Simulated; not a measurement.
CH$_{3}$F$_{3}$Si (SiMeF3) (charge +1, doublet)

```xyz
8

Si   -0.0021    0.0032   -0.9941
C     0.0024   -0.0036    1.1133
H    -1.0960    0.0329    1.2706
H     0.5841    0.9290    1.2698
H     0.5201   -0.9740    1.2639
F     1.5509   -0.0370   -1.3112
F    -0.7439    1.3703   -1.3019
F    -0.8153   -1.3207   -1.3103
```

Geometry: PBE-D4/def2-SVP.

Method: UKS PBE0-D4/def2-TZVP.

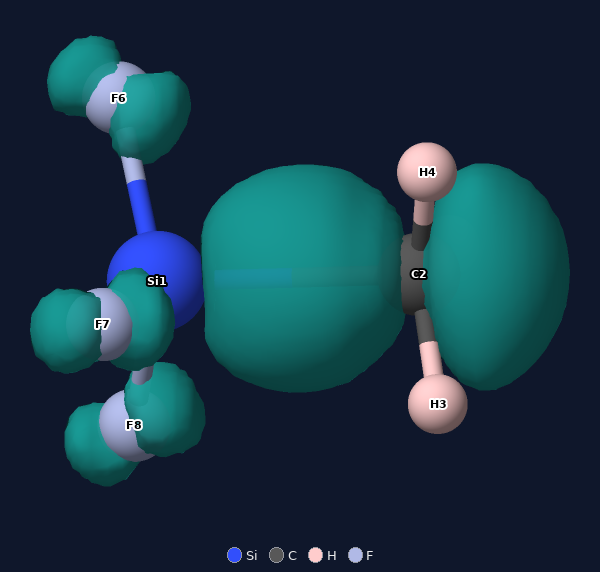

Figure 1. Isosurface of the spin density (α minus β) at +0.04 e/Å³ (teal), seen at a tilt.

> Where is the unpaired spin?

The unpaired spin (1 electron) lies mostly on C2 (about 0.5) and Si1 (about 0.2), in electrons by Hirshfeld's partition.

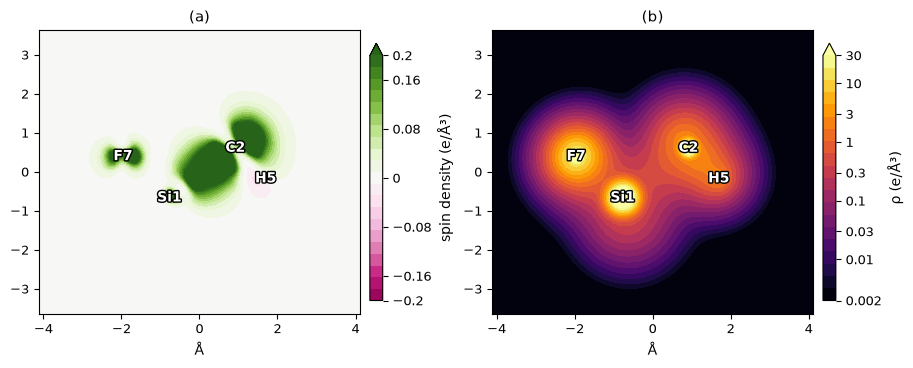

Figure 2. (a) spin density; (b) total electron density on the plane of atoms C2, Si1 and F7.

> Describe what can be read from this map.

- The plane passes through Si, C, H and F nuclei.
- Si–F (1.59 Å): the density is about 1.2 e/Å³ at the midpoint.
- C–Si (2.11 Å): the density is about 0.5 e/Å³ at the midpoint.
- C–H (1.11 Å): ρ at the midpoint is about 2 e/Å³.

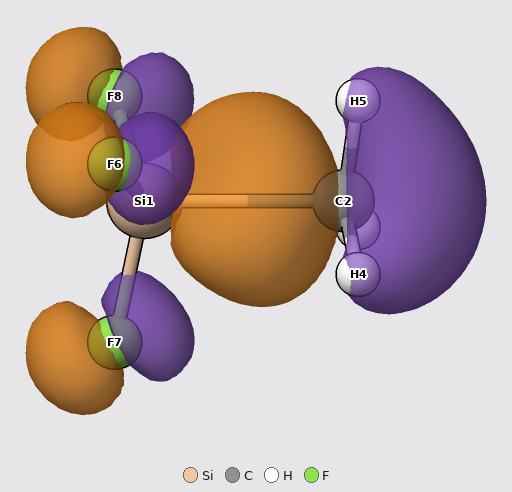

Figure 3. The HOMO (α) at ±0.1 Å⁻³ᐟ² (orange and purple are the two phases), seen from one side.

> Where does this orbital lie, and at what energy?

Its weight (Hirshfeld) is mainly on C2 (about 45 %), Si1 (about 15 %), F6 (about 10 %), F7 (about 10 %) and F8 (about 10 %). Its energy is −17.09 eV.

Timing: the PBE0-D4/def2-TZVP single point behind this (8 atoms in its input) took 3.1 s (wall time) on 4 threads of Arm Neoverse V2. Launch command: `dft run in.yaml --threads 4 --pin off --events-out ev --progress --plain --max-ram 3916MiB`. The host was shared, so the time is rough. The program was a development build.
